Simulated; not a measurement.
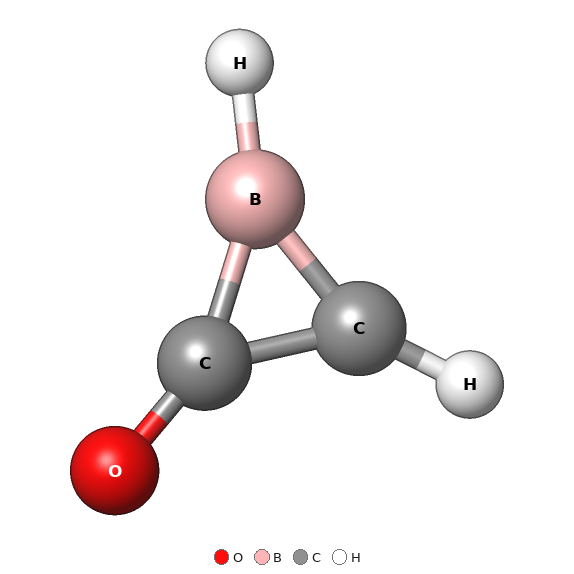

Charge −1, singlet. The computed structure is the end point of a PBE0-D4/def2-TZVPD optimisation. No frequency run is at hand to confirm it as a minimum. Method: RHF-CCSD(T), frozen core/def2-TZVPPD.

Computed properties:

The species is C2H2BO(-).
- T1 diagnostic: 0.017

Timing: the CCSD(T)/def2-TZVPPD run behind this (6 atoms in its input) needed 18 s on 2 threads of Arm Neoverse V2. The host was shared with other jobs. The program was a development build.
